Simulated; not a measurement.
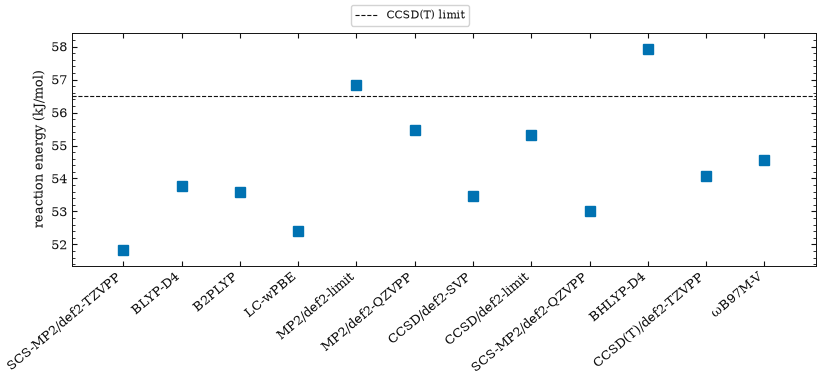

Electronic reaction energy of CH₃ClMgS (C[S][Mg][Cl]) + NH₃ (N) → MgNH₂Cl ([NH2][Mg][Cl]) + CH₄S (CS) (SMILES in brackets) at several levels (functionals in def2-TZVPP unless a basis is named), isolated molecules at PBE0-D4 triple-zeta geometries, minima by their frequencies, no zero-point or thermal terms. The line is frozen-core CCSD(T) at the basis limit (MP2 extrapolated from triple and quadruple zeta, plus CCSD(T) less MP2 in a smaller set). B2PLYP holds a correlation term that converges slowly with the basis, so part of the distance to the limit is basis error. No dispersion term is added to B2PLYP and LC-wPBE. The distance of SCS-MP2/def2-TZVPP, MP2/def2-QZVPP, CCSD/def2-SVP, SCS-MP2/def2-QZVPP and CCSD(T)/def2-TZVPP to the limit includes basis error.

Which level comes closest to the line (CCSD(T) limit), and which misses most?

Closest MP2/def2-limit (56.8 kJ/mol), against 56.5 kJ/mol; farthest SCS-MP2/def2-TZVPP (51.8 kJ/mol).

What do zero-point energy and temperature add?

Zero-point change −8.8 kJ/mol; at 298.15 K and 1 bar the CCSD(T) limit plus thermal terms gives an enthalpy of reaction of 46.2 and a free energy of 46.1 kJ/mol (harmonic PBE0-D4 modes, ideal gas).

Note: outer-core shells are correlated without core-valence functions, which makes the correlated values less sure; one conformer of each flexible molecule.
